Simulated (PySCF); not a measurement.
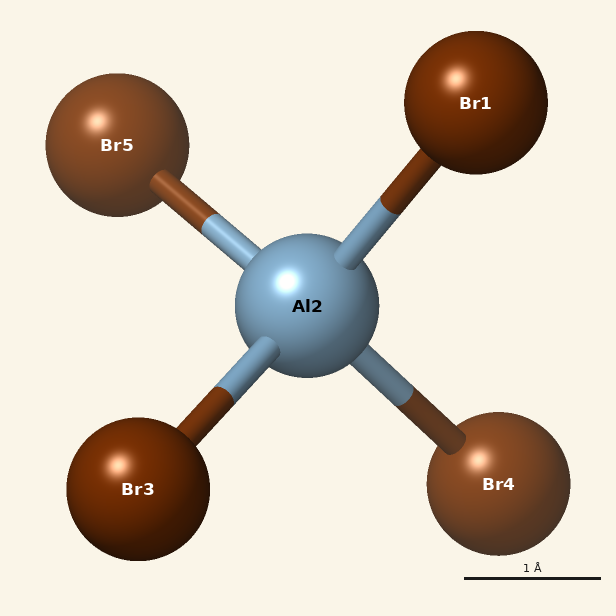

State: charge −1, singlet. The geometry was computed by an optimisation with PBE0-D3(BJ)/def2-SVP. No frequency run is at hand to confirm it as a minimum.

List the bonds and their lengths.

```json
{"bond": "Br1–Al2", "length (Å)": "2.322"}
{"bond": "Al2–Br3", "length (Å)": "2.324"}
{"bond": "Al2–Br4", "length (Å)": "2.320"}
{"bond": "Al2–Br5", "length (Å)": "2.323"}
```

Time and hardware: the PBE0-D3(BJ)/def2-SVP geometry optimisation behind this (5 atoms in its input) took 1.9 min on one thread (processor not recorded).
